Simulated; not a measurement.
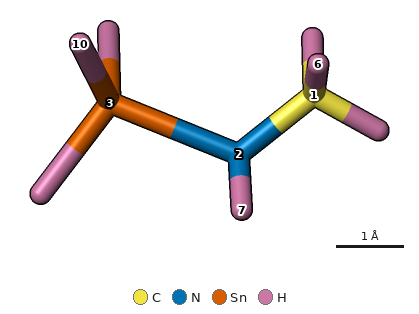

The structure as given in the input (stick view, seen at a tilt; atoms are numbered from 1 in the order of the input). Sticks mark near contacts. Bond lengths as drawn: C–H 1.11 to 1.12 Å, C–N 1.46 Å, H–N 1.03 Å, H–Sn 1.73 to 1.74 Å and N–Sn 2.07 Å.

## Frequency calculation, with input and output: CH₇NSn

- system: CH₇NSn
- method: PBE/def2-SVP, RKS, core potentials def2-SVP

The geometry was optimised with PBE/def2-SVP. Figures and captions count atoms from 1; the log counts them from 0 in places.

The input:
```yaml
basis:
  gaussian:
    orbitals: def2-SVP
crystal:
  periodic: [false, false, false]
  atoms:
    - {symbol: C, position_ang: [-0.919638, 0.762448, -0.899512]}
    - {symbol: "N", position_ang: [-0.349056, -0.523850, -0.523128]}
    - {symbol: Sn, position_ang: [0.925409, -0.630681, 1.106688]}
    - {symbol: H, position_ang: [-1.706719, 0.624351, -1.674888]}
    - {symbol: H, position_ang: [-1.425789, 1.223995, -0.024188]}
    - {symbol: H, position_ang: [-0.203943, 1.526996, -1.297038]}
    - {symbol: H, position_ang: [0.058635, -0.999165, -1.337460]}
    - {symbol: H, position_ang: [1.446340, -2.275640, 1.173650]}
    - {symbol: H, position_ang: [-0.041233, -0.198561, 2.471595]}
    - {symbol: H, position_ang: [2.299295, 0.439008, 1.007180]}
hamiltonian:
  xc: pbe
phonons:
  temperatures: {t_min: 298.15, t_max: 298.15, t_step: 1}
```

Launch command:
```bash
dft run input.yaml --threads 1 --pin off --max-ram 3480MiB --events-out events.jsonl --progress --plain --runs-dir runs
```

Log:
```
Functional definition: PBE
  name "PBE"
  parameter kappa = 0.804
  parameter beta = 0.06672455060314922
  exchange = pbe_x(kappa = kappa, mu = beta*pi^2/3)
  correlation = pbe_c(beta = beta)
1027 factors; their error is unknown
mean field evaluation 1: about -8456.1942 eV, gradient 6.3e1 eV
mean field evaluation 2: about -8370.1921 eV, gradient 1.5e2 eV
mean field evaluation 4: about -8465.3689 eV, gradient 1.2e1 eV
mean field evaluation 8: about -8465.7385 eV, gradient 2.6e-1 eV
mean field evaluation 16: about -8465.7054 eV, gradient 1.5e-4 eV
mean field -8465.70537087 eV, -311.1089341181 hartree, gradient 4.5e-5 eV, S^2 0.000000; 0 other end points of the search recorded, 0 dependent functions left out
the calculation of the forces begins
reference -8465.70541230 eV, -311.1089356408 hartree; 21, 21 occupied and 68, 68 virtual orbitals, 1027 factors
these checks for a lower state are left out or cut short: stability, starts, cluster_reference, orbital_swaps, neighbouring_geometries, increment
1027 factors; their error is unknown
mean field -8465.70521677 eV, -311.1089284553 hartree, gradient 2.2e-6 eV, S^2 0.000000; 0 other end points of the search recorded, 0 dependent functions left out
[... from here on the field's lines of each further geometry are left out, up to the last ...]
the calculation of the forces begins
reference -8465.70540874 eV, -311.1089355099 hartree; 21, 21 occupied and 68, 68 virtual orbitals, 1027 factors
these checks for a lower state are left out or cut short: stability, starts, cluster_reference, orbital_swaps, neighbouring_geometries, increment
1027 factors; their error is unknown
mean field -8465.70536711 eV, -311.1089339801 hartree, gradient 2.2e-6 eV, S^2 0.000000; 0 other end points of the search recorded, 0 dependent functions left out
the calculation of the forces begins
reference -8465.70540854 eV, -311.1089355026 hartree; 21, 21 occupied and 68, 68 virtual orbitals, 1027 factors
Total energy: -8465.70541230 eV, -311.1089356408 hartree
Atom 0 at    -0.919638     0.762448    -0.899512 Å, force    -0.000186    -0.000014    -0.000372 eV/Å
Atom 1 at    -0.349056    -0.523850    -0.523128 Å, force     0.000056     0.000103     0.000302 eV/Å
Atom 2 at     0.925409    -0.630681     1.106688 Å, force    -0.000052    -0.000063    -0.000050 eV/Å
Atom 3 at    -1.706719     0.624351    -1.674888 Å, force     0.000236     0.000037     0.000138 eV/Å
Atom 4 at    -1.425789     1.223995    -0.024188 Å, force    -0.000128    -0.000131     0.000159 eV/Å
Atom 5 at    -0.203943     1.526996    -1.297038 Å, force     0.000003    -0.000025    -0.000053 eV/Å
Atom 6 at     0.058635    -0.999165    -1.337460 Å, force     0.000027     0.000070    -0.000033 eV/Å
Atom 7 at     1.446340    -2.275640     1.173650 Å, force    -0.000037    -0.000017    -0.000027 eV/Å
Atom 8 at    -0.041233    -0.198561     2.471595 Å, force     0.000069     0.000091    -0.000102 eV/Å
Atom 9 at     2.299295     0.439008     1.007180 Å, force     0.000012    -0.000050     0.000037 eV/Å
Dipole moment:     0.101741     0.059024    -0.124889 e Å
Vibrations: 101.86 167.78 200.34 454.62 471.11 478.30 622.72 661.51 680.02 698.19 1042.60 1093.03 1096.58 1317.91 1390.44 1416.90 1439.33 1791.36 1858.50 1873.19 2871.59 2964.85 3017.91 3453.96 cm⁻¹, zero-point energy 1.931957 eV
```

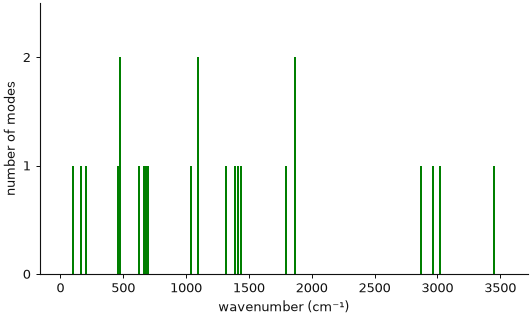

Harmonic vibrational wavenumbers from the force constants; neighbouring modes closer than 15 cm⁻¹ are counted in one stick. 24 modes from 102 to 3454 cm⁻¹, none imaginary.

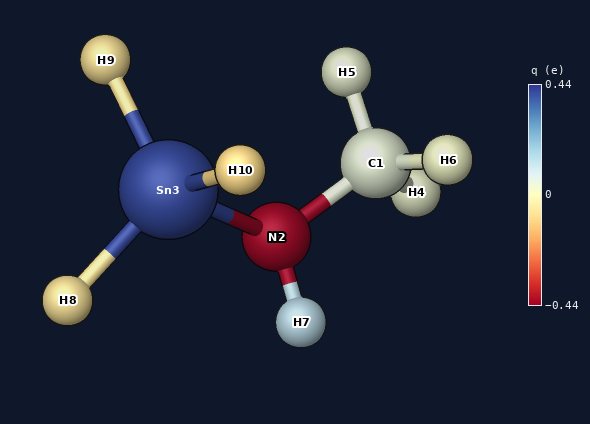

Mulliken charges, as the colour of each atom (ball-and-stick view, seen at a tilt; atoms are numbered from 1 in the order of the input; Mulliken charges depend strongly on the basis). By element: C +0.04, N −0.42, Sn +0.41 and H −0.09 to +0.13 e.

Key numbers:

```tsv
quantity	value
outcome	converged
total energy	−311.108936 hartree
basis functions	89
largest force	0.000 eV/Å
zero-point energy	0.070998 hartree
dipole moment	0.82 D
wavenumbers, lowest and highest	102 and 3454 cm⁻¹
hardware	1 thread of Arm Neoverse V2, 112 GiB of memory available, shared host
wall time	88 s
peak memory	0.11 GiB
```
